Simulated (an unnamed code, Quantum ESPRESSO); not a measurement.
# puckered SnS, 1 layer: the gap along the path at a withheld member of a series

Method. Quantum ESPRESSO 7.5, PBE, GBRV ultrasoft. Cell and atoms are first relaxed; each strained cell is then held and the atoms relax in it. A periodic run with 15 Å of vacuum in the starting cell gives the vacuum levels, and bands follow along a path. The series steps biaxial strain.

| biaxial strain | gap along the path (eV) |
| --- | --- |
| -4 % | 1.125 |
| -3 % | 1.168 |
| -1 % | 1.353 |
| 0 % | 1.440 |
| 1 % | 1.517 |
| 2 % | 1.583 |
| 3 % | 1.604 |
| 4 % | 1.629 |

To predict: What is the gap along the path at −2 %?

**Worked estimate.** The rows at -3 % and -1 % give a slope of (1.353 − (1.168))/(−1 − (−3)) = 0.0925, so a straight line gives 1.260 eV. A parabola through these and the row at -4 % gives 1.244 eV.

**Check.** 1.238 eV. The line misses by +0.022 and the parabola by +0.006 eV. The parabola does better.

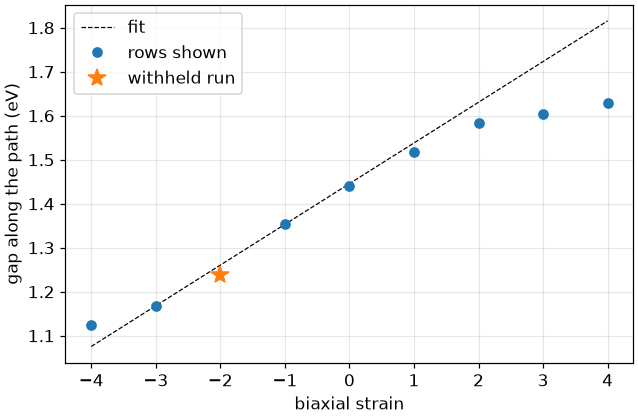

The rows shown, the fit and the withheld run.

**Limits.** Semilocal gaps are too small; the 1×1 cell can't ripple over many cells under compression as a free sheet would. No spin-orbit coupling.

Measured cost of this study's runs, whether or not they are used above (PBE, SnS, 4 atoms), all on 4 MPI ranks of Arm Neoverse V2, shared host:

| program | run | k-mesh | cutoff | runs | wall time |
| --- | --- | --- | --- | --- | --- |
| Quantum ESPRESSO's pw.x | relaxation of atoms | 8×8×1 | 50 Ry | 9 | 54 s to 15 min each |
| Quantum ESPRESSO's pw.x | SCF | 8×8×1 | 40 Ry | 9 | 29 to 43 s each |
| Quantum ESPRESSO's pp.x | post-processing | – | – | 9 | 0.98 to 1 s each |
| Quantum ESPRESSO's pw.x | bands at fixed density | – | 40 Ry | 9 | 44 to 57 s each |

Each time is that of one step. Some steps read the files of earlier runs, which need not all be listed here.
